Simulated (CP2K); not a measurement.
# H2S2 (SMILES SS): GFN1-xTB

What is the vertical ionisation energy of H2S2 at GFN1-xTB? 

The results are computed with CP2K 2026.2.

7 further runs of the same task are left out: 5 that didn't finish, 2 set aside as unsound or not needed.

**1. The system as given**

H2S2 has 4 atoms, charge 0, and is taken as a singlet. SMILES: `SS`. The shape is that of a PBE0-D4/def2-TZVP optimisation.

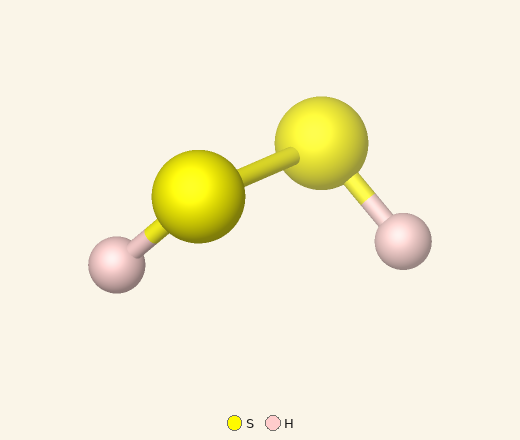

The structure, seen from a chosen angle (sulfur yellow, hydrogen pink).

**2. The energy at GFN1-xTB**

File gas.inp:

```
&FORCE_EVAL
  METHOD Quickstep
  &DFT
    CHARGE 0
    MULTIPLICITY 1
    &QS
      METHOD XTB
      EPS_DEFAULT 1.0E-10
      &XTB
        GFN_TYPE 1
        CHECK_ATOMIC_CHARGES F
      &END XTB
    &END QS
    &POISSON
      PERIODIC NONE
      POISSON_SOLVER ANALYTIC
    &END POISSON
    &SCF
      SCF_GUESS ATOMIC
      EPS_SCF 1.0E-06
      MAX_SCF 30
      &OT ON
        MINIMIZER DIIS
        PRECONDITIONER FULL_ALL
      &END OT
      &OUTER_SCF
        EPS_SCF 1.0E-06
        MAX_SCF 10
      &END OUTER_SCF
    &END SCF
    &PRINT
      &MOMENTS
        PERIODIC F
        REFERENCE COM
        MAX_MOMENT 1
      &END MOMENTS
      &MO_CUBES
        NLUMO 1
        NHOMO -1
        WRITE_CUBE F
      &END MO_CUBES
      &HIRSHFELD OFF
      &END HIRSHFELD
    &END PRINT
  &END DFT
  &SUBSYS
    &CELL
      ABC [angstrom] 9.4 10.5 9.9
      PERIODIC NONE
    &END CELL
    &COORD
      S      5.401885     4.576305     5.233725
      S      4.677625     6.487075     5.134395
      H      4.391985     4.012925     5.923915
      H      3.998115     6.385765     3.976085
    &END COORD
  &END SUBSYS
&END FORCE_EVAL

&GLOBAL
  PROJECT gas
  RUN_TYPE ENERGY
  PRINT_LEVEL MEDIUM
&END GLOBAL
```

On the command line:

```bash
$ OMP_NUM_THREADS=1 cp2k.psmp gas.inp > gas.out
```

Standard output:

```text
CP2K| version string:                                       CP2K version 2026.2
[...]
 GLOBAL| Method name                                                        CP2K
[...]
 GLOBAL| Run type                                                         ENERGY
[...]
                             - Atoms:                                          4
[...]
                             - Spherical basis functions:                     22
[...]
 Number of electrons:                                                         14
[...]
     1 OT DIIS     0.15E+00    0.0     0.03008817        -8.4532436878 -8.45E+00
[...]
     7 OT DIIS     0.15E+00    0.0     0.00000025        -8.4624491776 -8.55E-12
  *** SCF run converged in     7 steps ***
[...]
 TB_DIPOLE| Moment [Debye]         -0.96694686      -0.38044467      -0.26792266
 TB_DIPOLE| Derivative [a.u.]       0.00000000       0.00000000       0.00000000
[...]
 ENERGY| Total FORCE_EVAL ( QS ) energy [hartree]             -8.462449177590665
[...]
```

Run time: 1.1 s. Hardware: 1 thread of Intel Xeon Platinum 8488C (Sapphire Rapids), shared host; peak memory 0.2 GiB.

**3. The doublet cation**

File calc.inp:

```
&GLOBAL
   PROJECT_NAME calc
   RUN_TYPE ENERGY
   PRINT_LEVEL MEDIUM
&END GLOBAL

&FORCE_EVAL
   METHOD QUICKSTEP
   &DFT
      CHARGE 1
      MULTIPLICITY 2
      UNRESTRICTED_KOHN_SHAM T
      &QS
         METHOD XTB
         EPS_DEFAULT 1.0E-10
         &XTB
            GFN_TYPE 1
            CHECK_ATOMIC_CHARGES F
         &END XTB
      &END QS
      # isolated system
      &POISSON
         PERIODIC NONE
         POISSON_SOLVER ANALYTIC
      &END POISSON
      # SCF settings
      &SCF
         SCF_GUESS ATOMIC
         EPS_SCF 1.0E-06
         MAX_SCF 30
         &OT
            MINIMIZER DIIS
            PRECONDITIONER FULL_ALL
         &END OT
         &OUTER_SCF
            EPS_SCF 1.0E-06
            MAX_SCF 10
         &END OUTER_SCF
      &END SCF
      # extra output
      &PRINT
         &MOMENTS
            PERIODIC F
            REFERENCE COM
            MAX_MOMENT 1
         &END MOMENTS
         &MO_CUBES
            NLUMO 1
            NHOMO -1
            WRITE_CUBE F
         &END MO_CUBES
         &HIRSHFELD OFF
         &END HIRSHFELD
      &END PRINT
   &END DFT
   # atoms, cell and kinds
   &SUBSYS
      # box in angstrom
      &CELL
         ABC 9.4 10.5 9.9
         PERIODIC NONE
      &END CELL
      &COORD
         S      5.401885     4.576305     5.233725
         S      4.677625     6.487075     5.134395
         H      4.391985     4.012925     5.923915
         H      3.998115     6.385765     3.976085
      &END COORD
   &END SUBSYS
&END FORCE_EVAL
```

On the command line:

```bash
$ OMP_NUM_THREADS=1 cp2k.psmp -i calc.inp -o calc.out
```

Standard output:

```text
CP2K| version string:                                       CP2K version 2026.2
[...]
 GLOBAL| Method name                                                        CP2K
[...]
 GLOBAL| Run type                                                         ENERGY
[...]
                             - Atoms:                                          4
[...]
                             - Spherical basis functions:                     22
[...]
 Number of electrons:                                                          7
[...]
     1 OT DIIS     0.15E+00    0.0     0.00825772        -7.8886713514 -7.89E+00
[...]
     7 OT DIIS     0.15E+00    0.0     0.00000042        -7.8909922611 -2.00E-09
  *** SCF run converged in     7 steps ***
[...]
 TB_DIPOLE| Moment [Debye]         -2.34687558      -0.92336438      -0.65029659
 TB_DIPOLE| Derivative [a.u.]       0.00000000       0.00000000       0.00000000
[...]
 ENERGY| Total FORCE_EVAL ( QS ) energy [hartree]             -7.890992261079819
[...]
```

Wall time 1.1 s (1 thread of Intel Xeon Platinum 8488C (Sapphire Rapids), shared host); peak memory 0.2 GiB.

**4. Summary of results**

At GFN1-xTB:

```
                                               quantity         value
                             singlet H2S2: total energy   -8.46245 Eh
singlet H2S2: dipole moment (from atomic charges alone)        1.07 D
                              singlet H2S2: HOMO energy     -11.05 eV
                        singlet H2S2: dispersion energy  -2.53 kJ/mol
                           doublet cation: total energy   -7.89099 Eh
     doublet cation: HOMO energy (highest over α and β)     -20.13 eV
                      doublet cation: dispersion energy  -2.53 kJ/mol
     vertical ionisation energy (to the doublet cation)     15.550 eV
```

**Reading.** Removing an electron at fixed nuclei costs 15.55 eV (1500 kJ/mol). xTB total energies overstate such differences by several eV unless an empirical shift is taken off; none is applied here. The dipole (singlet H2S2) comes from point charges on the atoms alone, without atomic dipoles, so it is partial.
